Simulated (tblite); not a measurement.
Geometry relaxation, with input and output: CH3Cl4MoN

System: CH3Cl4MoN (Mo(NMe)Cl4), SMILES C[N]=[Mo]([Cl])([Cl])([Cl])[Cl].
Method: GFN2-xTB geometry optimisation, gas phase (tblite 0.8.0).

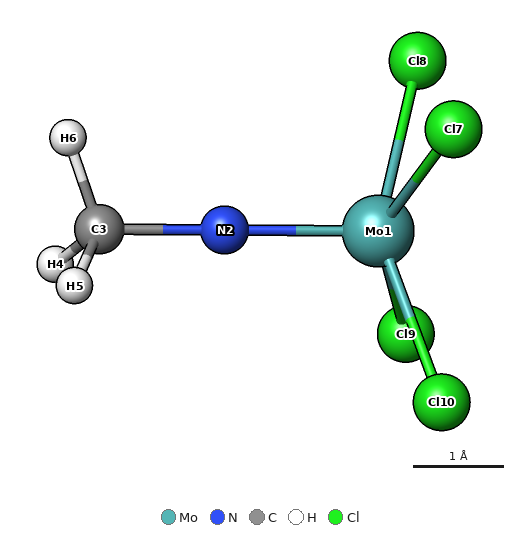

**Figure 1.** The structure as given in the input (ball-and-stick view, seen at a tilt; atoms are numbered from 1 in the order of the input). Sticks mark near contacts. Bond lengths as drawn: Cl–Mo 2.28 to 2.29 Å, C–H 1.09 to 1.10 Å, C–N 1.41 Å and Mo–N 1.72 Å.

The input:
```
{"job": {"xc": "GFN2-xTB", "basis": "xTB", "kind": "relax"}, "charge": 0, "multiplicity": 1}
Mo     0.016000     0.003300    -1.305400
N     -0.005200     0.003100     0.415400
C     -0.000700    -0.012100     1.821300
H     -1.031600     0.143600     2.179900
H      0.368100    -0.967200     2.200600
H      0.618100     0.797200     2.201800
Cl     2.218300     0.016000    -1.880800
Cl     0.011400     2.219300    -1.876000
Cl    -2.194700     0.000600    -1.887600
Cl     0.009100    -2.199300    -1.891600
```

The first line tells a small driver script what to run in tblite; the rest is the geometry in Å.

Machine: 1 CPU thread, shared host.

Run as:
```bash
OMP_NUM_THREADS=1 python <driver script> task.json out
```

The program's output:
```
step      E/eV     max force
  0    -736.10325    0.835
  1    -736.10866    0.532
  2    -736.11106    0.089
  3    -736.11149    0.081
  4    -736.11207    0.055
  5    -736.11213    0.024
  6    -736.11215    0.012
  7    -736.11217    0.016
  8    -736.11218    0.018
  9    -736.11220    0.011
 10    -736.11220    0.006
 11    -736.11220    0.004
 12    -736.11221    0.002
 13    -736.03851    1.182
 14    -736.08419    0.690
 15    -736.10753    0.463
 16    -736.11029    0.165
 17    -736.11132    0.086
 18    -736.11173    0.087
 19    -736.11205    0.042
 20    -736.11209    0.013
 21    -736.11210    0.012
 22    -736.11212    0.016
 23    -736.11214    0.018
 24    -736.11215    0.011
 25    -736.11216    0.006
 26    -736.11216    0.007
 27    -736.11217    0.012
 28    -736.11217    0.013
 29    -736.11218    0.007
 30    -736.11218    0.004
 31    -736.11218    0.005
 32    -736.11219    0.009
 33    -736.11219    0.009
 34    -736.11219    0.005
 35    -736.11219    0.003
 36    -736.11219    0.004
 37    -736.11220    0.007
 38    -736.11220    0.010
 39    -736.11220    0.010
 40    -736.11221    0.007
 41    -736.11221    0.005
 42    -736.11221    0.008
 43    -736.11222    0.006
 44    -736.11222    0.002
```

Trajectory as extended XYZ (Å, eV, eV/Å), 12 frames, from step=0 to step=44:
```
10
Properties=species:S:1:pos:R:3:forces:R:3 step=0 energy=-736.10325
Mo    0.0160    0.0033   -1.3054   -0.0560   0.0460  -0.3810
N    -0.0052    0.0031    0.4154    0.1240  -0.0840   0.8210
C    -0.0007   -0.0121    1.8213   -0.4930   0.0760  -0.4240
H    -1.0316    0.1436    2.1799    0.1830  -0.0730  -0.0090
H     0.3681   -0.9672    2.2006    0.0370  -0.0490  -0.0410
H     0.6181    0.7972    2.2018    0.1700   0.1210   0.0590
Cl    2.2183    0.0160   -1.8808    0.0150  -0.0230  -0.0090
Cl    0.0114    2.2193   -1.8760   -0.0150  -0.0290   0.0000
Cl   -2.1947    0.0006   -1.8876    0.0020   0.0240  -0.0070
Cl    0.0091   -2.1993   -1.8916    0.0320  -0.0090  -0.0090
10
Properties=species:S:1:pos:R:3:forces:R:3 step=4 energy=-736.11207
Mo    0.0119    0.0064   -1.3048   -0.0060   0.0000  -0.0550
N     0.0020   -0.0023    0.4236    0.0110  -0.0020   0.0440
C    -0.0099   -0.0078    1.8160   -0.0120   0.0050   0.0110
H    -1.0314    0.1402    2.1832   -0.0030  -0.0050   0.0070
H     0.3669   -0.9640    2.1953   -0.0020  -0.0050  -0.0070
H     0.6229    0.7981    2.2026    0.0110   0.0100   0.0030
Cl    2.2197    0.0141   -1.8816   -0.0030  -0.0120   0.0000
Cl    0.0101    2.2176   -1.8762   -0.0090  -0.0080   0.0010
Cl   -2.1950    0.0028   -1.8883   -0.0030   0.0140  -0.0030
Cl    0.0119   -2.2004   -1.8924    0.0160   0.0030  -0.0010
10
Properties=species:S:1:pos:R:3:forces:R:3 step=8 energy=-736.11218
Mo    0.0111    0.0063   -1.3058    0.0000  -0.0020   0.0180
N     0.0031   -0.0025    0.4241   -0.0040   0.0050  -0.0060
C    -0.0103   -0.0071    1.8169    0.0050  -0.0010  -0.0040
H    -1.0321    0.1397    2.1843    0.0060   0.0010  -0.0010
H     0.3665   -0.9642    2.1945   -0.0010   0.0030   0.0010
H     0.6237    0.7988    2.2031   -0.0060  -0.0050   0.0010
Cl    2.2195    0.0125   -1.8817    0.0000  -0.0040  -0.0010
Cl    0.0089    2.2167   -1.8762   -0.0030  -0.0010  -0.0020
Cl   -2.1956    0.0045   -1.8889   -0.0020   0.0040  -0.0040
Cl    0.0140   -2.2001   -1.8927    0.0050   0.0010  -0.0030
10
Properties=species:S:1:pos:R:3:forces:R:3 step=12 energy=-736.11221
Mo    0.0109    0.0059   -1.3053   -0.0010   0.0010  -0.0020
N     0.0028   -0.0018    0.4243   -0.0010   0.0000   0.0010
C    -0.0100   -0.0072    1.8169   -0.0010   0.0000   0.0010
H    -1.0315    0.1396    2.1845   -0.0010   0.0010   0.0020
H     0.3664   -0.9642    2.1946    0.0020   0.0000   0.0000
H     0.6234    0.7987    2.2035    0.0010   0.0000   0.0020
Cl    2.2193    0.0117   -1.8819    0.0000   0.0000   0.0000
Cl    0.0083    2.2163   -1.8764    0.0010  -0.0010  -0.0010
Cl   -2.1960    0.0055   -1.8895    0.0000  -0.0010  -0.0020
Cl    0.0152   -2.1999   -1.8931   -0.0010   0.0000  -0.0010
10
Properties=species:S:1:pos:R:3:forces:R:3 step=16 energy=-736.11029
Mo    0.0165    0.0044   -1.3039   -0.0240   0.0150   0.0130
N     0.0025    0.0003    0.4263    0.0400  -0.0210  -0.0790
C    -0.0122   -0.0036    1.8202    0.0010   0.0110  -0.1650
H    -1.0411   -0.1365    2.1672   -0.0060  -0.0200   0.1030
H     0.6119   -0.8219    2.1975   -0.0380   0.0470   0.0370
H     0.3730    0.9516    2.1911    0.0120  -0.0180   0.0770
Cl    2.2209    0.0103   -1.8881   -0.0030  -0.0150   0.0040
Cl    0.0164    2.2194   -1.8731   -0.0100  -0.0210   0.0060
Cl   -2.1918    0.0059   -1.8889    0.0060   0.0160   0.0010
Cl    0.0093   -2.2018   -1.8932    0.0210   0.0050   0.0030
10
Properties=species:S:1:pos:R:3:forces:R:3 step=20 energy=-736.11209
Mo    0.0145    0.0056   -1.3081   -0.0010  -0.0030  -0.0040
N     0.0059   -0.0013    0.4211   -0.0050   0.0040   0.0050
C    -0.0135   -0.0022    1.8132    0.0020  -0.0010   0.0130
H    -1.0389   -0.1379    2.1749    0.0030   0.0000   0.0030
H     0.6080   -0.8172    2.1998    0.0010  -0.0030   0.0020
H     0.3733    0.9484    2.1966   -0.0010   0.0010   0.0020
Cl    2.2207    0.0087   -1.8878    0.0040  -0.0060  -0.0030
Cl    0.0154    2.2176   -1.8727   -0.0040   0.0020  -0.0050
Cl   -2.1917    0.0076   -1.8891   -0.0080   0.0070  -0.0080
Cl    0.0115   -2.2013   -1.8930    0.0090  -0.0020  -0.0050
10
Properties=species:S:1:pos:R:3:forces:R:3 step=24 energy=-736.11215
Mo    0.0141    0.0052   -1.3081   -0.0020   0.0010   0.0110
N     0.0051   -0.0006    0.4216   -0.0020  -0.0010   0.0020
C    -0.0132   -0.0022    1.8143    0.0010   0.0000  -0.0090
H    -1.0383   -0.1379    2.1762   -0.0010   0.0000   0.0040
H     0.6082   -0.8176    2.2005    0.0010   0.0020  -0.0010
H     0.3733    0.9486    2.1976    0.0020  -0.0010   0.0020
Cl    2.2214    0.0073   -1.8884   -0.0030   0.0010   0.0000
Cl    0.0145    2.2177   -1.8738    0.0010  -0.0050  -0.0030
Cl   -2.1932    0.0091   -1.8908    0.0040  -0.0010  -0.0040
Cl    0.0135   -2.2016   -1.8942   -0.0010   0.0040  -0.0030
10
Properties=species:S:1:pos:R:3:forces:R:3 step=28 energy=-736.11217
Mo    0.0135    0.0054   -1.3072    0.0010  -0.0010  -0.0110
N     0.0044   -0.0004    0.4222   -0.0020   0.0010   0.0000
C    -0.0132   -0.0021    1.8145   -0.0010   0.0000   0.0130
H    -1.0381   -0.1380    2.1777    0.0030   0.0000   0.0010
H     0.6086   -0.8174    2.2003    0.0010  -0.0010  -0.0010
H     0.3737    0.9483    2.1984    0.0000   0.0000  -0.0010
Cl    2.2209    0.0070   -1.8883   -0.0010   0.0020   0.0030
Cl    0.0145    2.2166   -1.8749    0.0020   0.0010  -0.0020
Cl   -2.1929    0.0093   -1.8925    0.0010  -0.0030  -0.0020
Cl    0.0140   -2.2007   -1.8952   -0.0030   0.0010   0.0000
10
Properties=species:S:1:pos:R:3:forces:R:3 step=32 energy=-736.11219
Mo    0.0132    0.0054   -1.3073   -0.0010   0.0010   0.0060
N     0.0034   -0.0001    0.4225   -0.0010   0.0000  -0.0010
C    -0.0132   -0.0021    1.8154    0.0020   0.0000  -0.0090
H    -1.0377   -0.1380    2.1790    0.0000  -0.0010   0.0030
H     0.6091   -0.8176    2.2001    0.0000   0.0000   0.0000
H     0.3741    0.9483    2.1989    0.0010   0.0000   0.0000
Cl    2.2205    0.0072   -1.8878    0.0020   0.0010   0.0030
Cl    0.0148    2.2162   -1.8760    0.0000   0.0020  -0.0010
Cl   -2.1927    0.0089   -1.8940   -0.0010  -0.0010  -0.0010
Cl    0.0137   -2.2001   -1.8960   -0.0020  -0.0020   0.0000
10
Properties=species:S:1:pos:R:3:forces:R:3 step=36 energy=-736.11219
Mo    0.0129    0.0055   -1.3071   -0.0010   0.0010  -0.0030
N     0.0025    0.0002    0.4226    0.0000  -0.0010   0.0000
C    -0.0130   -0.0021    1.8153   -0.0010   0.0000   0.0040
H    -1.0370   -0.1381    2.1805    0.0000   0.0000  -0.0010
H     0.6094   -0.8177    2.1997    0.0010   0.0000  -0.0030
H     0.3746    0.9481    2.1991    0.0010   0.0000  -0.0020
Cl    2.2206    0.0075   -1.8864    0.0000  -0.0010   0.0040
Cl    0.0150    2.2165   -1.8770   -0.0020  -0.0010   0.0010
Cl   -2.1928    0.0084   -1.8954    0.0000   0.0020   0.0000
Cl    0.0130   -2.2002   -1.8965    0.0010   0.0000   0.0020
10
Properties=species:S:1:pos:R:3:forces:R:3 step=40 energy=-736.11221
Mo    0.0114    0.0062   -1.3071    0.0030  -0.0060  -0.0030
N     0.0009    0.0004    0.4226   -0.0030   0.0010  -0.0020
C    -0.0127   -0.0022    1.8153    0.0020  -0.0010   0.0000
H    -1.0360   -0.1385    2.1824    0.0030   0.0010  -0.0020
H     0.6107   -0.8179    2.1976    0.0010  -0.0010   0.0020
H     0.3760    0.9479    2.1983   -0.0010  -0.0010   0.0000
Cl    2.2209    0.0074   -1.8817   -0.0030   0.0000   0.0020
Cl    0.0144    2.2166   -1.8784    0.0000   0.0000   0.0010
Cl   -2.1932    0.0086   -1.8977   -0.0020   0.0010   0.0000
Cl    0.0128   -2.2005   -1.8963    0.0010   0.0050   0.0020
10
Properties=species:S:1:pos:R:3:forces:R:3 step=44 energy=-736.11222
Mo    0.0109    0.0060   -1.3074   -0.0010   0.0010   0.0020
N    -0.0005    0.0007    0.4223    0.0000   0.0000   0.0000
C    -0.0122   -0.0023    1.8151    0.0000   0.0000  -0.0020
H    -1.0351   -0.1386    2.1832    0.0000   0.0000   0.0000
H     0.6116   -0.8182    2.1965    0.0000   0.0000   0.0000
H     0.3767    0.9477    2.1978    0.0000   0.0000   0.0000
Cl    2.2206    0.0073   -1.8785    0.0010   0.0010   0.0000
Cl    0.0140    2.2165   -1.8791    0.0010  -0.0010   0.0000
Cl   -2.1937    0.0089   -1.8992   -0.0010   0.0000   0.0000
Cl    0.0128   -2.1999   -1.8959    0.0000   0.0000   0.0000
```

Summary:

```json
{"quantity": "outcome", "value": "converged"}
{"quantity": "total energy", "value": "−736.1122 eV"}
{"quantity": "wall time", "value": "0.76 s"}
{"quantity": "peak memory", "value": "0.17 GiB"}
```

Hardware: one thread of Intel Xeon at 2.5 GHz. The machine was shared with other jobs.
